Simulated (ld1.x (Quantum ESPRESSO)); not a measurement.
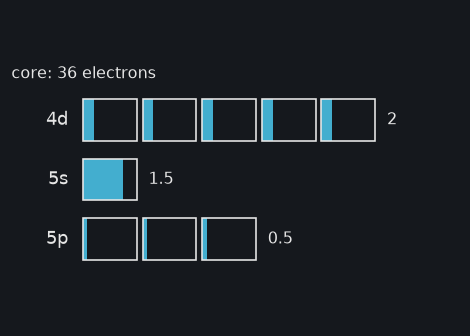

*The valence shells of the reference configuration: a box for each of the 2l + 1 orbitals, shaded by the share of the shell that is filled, with the electron count at the right.*

## Run report: Zr, pseudopotential generation

System: zirconium (Zr, Z = 40), core [Kr], reference valence 4d2 5s1.5 5p0.5, valence charge 4.
Method: ultrasoft potential, PBE, scalar-relativistic, made with ld1.x (Quantum ESPRESSO) 7.5.

**Input file**
```
 &input
   title='Zr', zed=40., rel=1, dft='PBE', iswitch=3,
   config='[Kr] 4d2 4f-2 5s1.5 5p0.5',
   nld=4, rlderiv=4.55, eminld=-2.0, emaxld=5.0, deld=0.02
 /
 &inputp
   pseudotype=3, tm=.true., lloc=3,
   nlcc=.true.,
   which_augfun='PSQ', rmatch_augfun=1.95,
   file_pseudopw='Zr.UPF', file_wfcaegen='ae.wfc', file_wfcncgen='nc.wfc', file_beta='beta', file_chi='chi', file_wfcusgen='us.wfc'
 /
7
5S  1  0   1.50   0.00  2.65  2.90  0.0
5S  1  0   0.00   4.95  2.65  2.90  0.0
5P  2  1   0.50   0.00  3.35  4.20  0.0
5P  2  1   0.00   2.15  3.35  4.20  0.0
4D  3  2   2.00   0.00  2.75  3.35  0.0
4D  3  2   0.00   2.05  2.75  3.35  0.0
4F  4  3  -2.00   0.05  3.50  3.50  0.0
 &test
   configts(1)='4d2 5s1.5 5p0.5'
 /
```

Hardware: 1 CPU thread, shared host.

Run as:
```bash
ld1.x < Zr.in > Zr.out
```

**The program's output**
```
     Program LD1 v.7.5
     --------------------------- All-electron run ----------------------------

     Zr
     scalar relativistic calculation

     atomic number is 40.00
     dft =PBE   lsd =0 sic =0 latt =0  beta=0.20 tr2=1.0E-14
     Exchange-correlation= PBE
                           (   1   4   3   4   0   0   0)
     mesh =1225 r(mesh) = 100.59681 a.u. xmin = -7.00 dx = 0.01250
     1 Ry =  13.60569312 eV, c = 137.03599908

     n l     nl                  e(Ry)          e(Ha)          e(eV)
     1 0     1S 1( 2.00)     -1310.1708      -655.0854    -17825.7815
     2 0     2S 1( 2.00)      -181.5764       -90.7882     -2470.4733
     2 1     2P 1( 6.00)      -161.9237       -80.9618     -2203.0840
     3 0     3S 1( 2.00)       -29.7966       -14.8983      -405.4032
     3 1     3P 1( 6.00)       -23.3939       -11.6969      -318.2901
     4 0     4S 1( 2.00)        -4.0526        -2.0263       -55.1381
     4 1     4P 1( 6.00)        -2.4323        -1.2161       -33.0931
     3 2     3D 1(10.00)       -12.8872        -6.4436      -175.3390
     4 2     4D 1( 2.00)        -0.3044        -0.1522        -4.1414
     5 0     5S 1( 1.50)        -0.3538        -0.1769        -4.8142
     5 1     5P 1( 0.50)        -0.1302        -0.0651        -1.7717

     final scf error:  4.2E-15 reached in  24 iterations

     Etot =   -7196.956350 Ry,   -3598.478175 Ha,  -97919.579511 eV

     Ekin =    7400.066262 Ry,    3700.033131 Ha,  100683.030656 eV
     Encl =  -17327.433293 Ry,   -8663.716647 Ha, -235751.739998 eV
     Eh   =    2958.152075 Ry,    1479.076038 Ha,   40247.709345 eV
     Exc  =    -227.741394 Ry,    -113.870697 Ha,   -3098.579514 eV

     normalization and overlap integrals

     s(1S/1S) =  1.000000  <r> =   0.0371  <r2> =    0.0019  r(max) =   0.0241
     s(2S/2S) =  1.000000  <r> =   0.1626  <r2> =    0.0312  r(max) =   0.1368
     s(2P/2P) =  1.000000  <r> =   0.1417  <r2> =    0.0245  r(max) =   0.1093
     s(3S/3S) =  1.000000  <r> =   0.4585  <r2> =    0.2410  r(max) =   0.4060
     s(3P/3P) =  1.000000  <r> =   0.4621  <r2> =    0.2489  r(max) =   0.4010
     s(4S/4S) =  1.000000  <r> =   1.2128  <r2> =    1.6685  r(max) =   1.0764
     s(4P/4P) =  1.000000  <r> =   1.3681  <r2> =    2.1489  r(max) =   1.1748
     s(3D/3D) =  1.000000  <r> =   0.4525  <r2> =    0.2477  r(max) =   0.3495
     s(4D/4D) =  1.000000  <r> =   2.2611  <r2> =    6.3841  r(max) =   1.5859
     s(5S/5S) =  1.000000  <r> =   3.6921  <r2> =   15.5616  r(max) =   3.1147
     s(5P/5P) =  1.000000  <r> =   5.0705  <r2> =   29.8919  r(max) =   4.1005

     ------------------------ End of All-electron run ------------------------

     --------------------- Generating US pseudopotential ---------------------

      Generating local pot.: lloc=3, matching radius rcloc =   3.5000

      Computing core charge for nlcc:

       r > 1.99 : true rho core
       r < 1.99 : rho core = a sin(br)/r    a=   2.35  b=   1.35

      Integrated core pseudo-charge :   4.44
      Wfc-us  5S rcutus= 2.890  Estimated cut-off energy=    14.61 Ry
      Wfc-us  5S rcutus= 2.890  Estimated cut-off energy=    14.04 Ry
      Wfc-us  5P rcutus= 4.204  Estimated cut-off energy=     4.26 Ry
      Wfc-us  5P rcutus= 4.204  Estimated cut-off energy=     4.33 Ry
      Wfc-us  4D rcutus= 3.357  Estimated cut-off energy=    10.42 Ry
      Wfc-us  4D rcutus= 3.357  Estimated cut-off energy=    11.01 Ry

     Q pseudized with Bessel functions
     Expected ecutrho=     100.2237 due to l1=  2   l2=  2

       Warning: n=1, l=0 expected 0 nodes, found 1
       Setting wfc to zero for this iteration
       (This warning will only be printed once per wavefunction)

       Zero norm: self consistency problem; state:  2 (l=  0, j=0.0)

 %%%%%%%%%%%%%%%%%%%%%%%%%%%%%%%%%%%%%%%%%%%%%%%%%%%%%%%%%%%%%%%%%%%%%%%%%%%%%%
     Error in routine chargeps (1):
     negative rho
 %%%%%%%%%%%%%%%%%%%%%%%%%%%%%%%%%%%%%%%%%%%%%%%%%%%%%%%%%%%%%%%%%%%%%%%%%%%%%%

     stopping ...
```

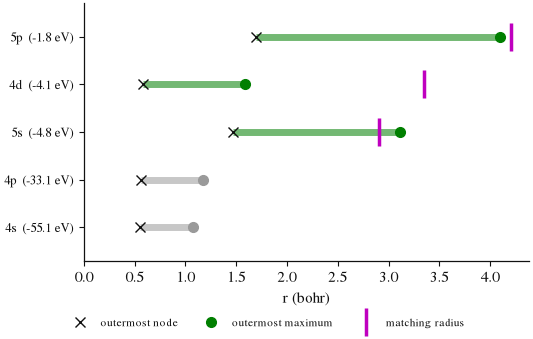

*Outer shells of the all-electron reference atom: each bar runs from the outermost node (or the nucleus) to the outermost maximum of u(r); the tick is the radius chosen for the pseudo-wave. Shells without a tick have no pseudo-wave of their own. Levels, nodes and maxima are from ld1.x, scalar-relativistic.*

- Radii against the shells: 5s: 2.90 bohr, between node and maximum; 4d: 3.35 bohr, outside the maximum; 5p: 4.20 bohr, outside the maximum.

**Outcome**

- outcome: ended with an error

**Diagnosis**

The generator stopped with the message “chargeps: negative rho”. In words: the spherical valence density built from the smooth waves and the augmentation charge turned negative at some radius.

The run behind this lasted 0.15 s of wall time on one thread (processor not recorded).
